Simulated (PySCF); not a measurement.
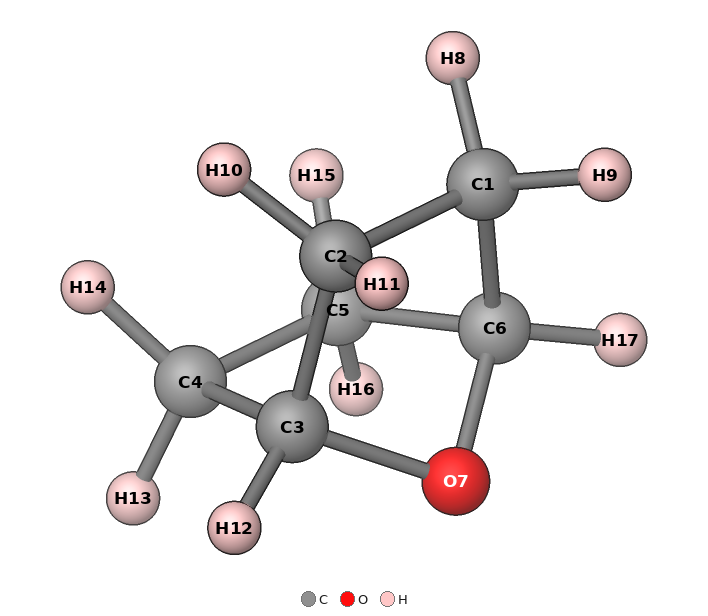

Atoms fade into the background with distance from the viewer. Computed geometry: GFN2-xTB optimisation. No frequency run is at hand to confirm it as a minimum.

### What is the conformation of the ring C3–C4–C5–C6–O7?

It is an envelope, with O7 as the flap. The Cremer–Pople amplitude Q is 0.54 Å.

### Give the torsion angles round the ring, beginning with the bond from its second to its third atom.

0°, 34°, −56°, 56°, −34°.

The PBE0/pcSseg-1 NMR shielding run behind this (17 atoms in its input) took 20 s on one thread (processor not recorded).
